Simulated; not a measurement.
# States layer by layer in three layers of tetragonal SnO

The density of states of three layers of tetragonal SnO, projected onto the atoms of each layer (PBE-D3(BJ), 12 × 12 k-points in the plane). Symbols along the top name the layers, the dashed line is the valence edge. The brightest or darkest 1 % of values share one colour.

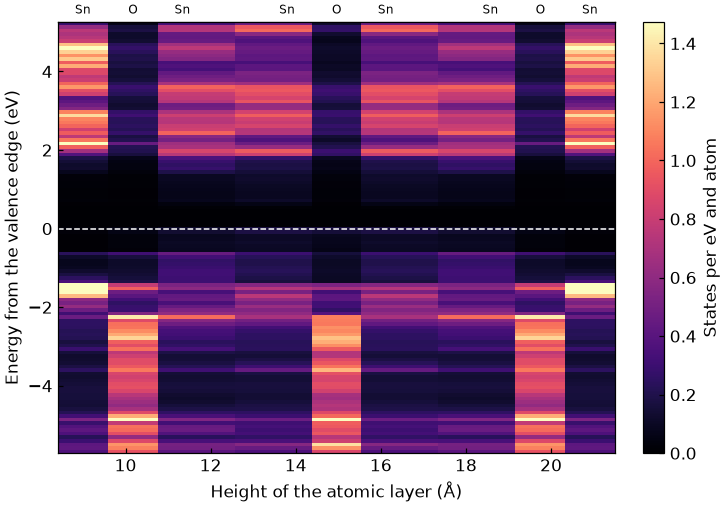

On this mesh of k-points the gap is 0.51 eV, and no layer has states in it. In the top 1 eV of the valence band the Sn layers at 11.3 and 18.6 Å have the most states per atom (0.19 per eV), in the lowest 1 eV of the conduction band the Sn layers at 13.8 and 16.1 Å (0.10). Spin–orbit coupling is left out. Whether such a sheet can be made isn't tested here.

Values given without a source come from calculations.

Measured cost: 91 s on 4 threads of Arm Neoverse V1, shared host (SCF, bands and DOS, PBE-D3(BJ), SnO, 12 atoms, k-mesh 12×12×1, cutoff 420 eV).
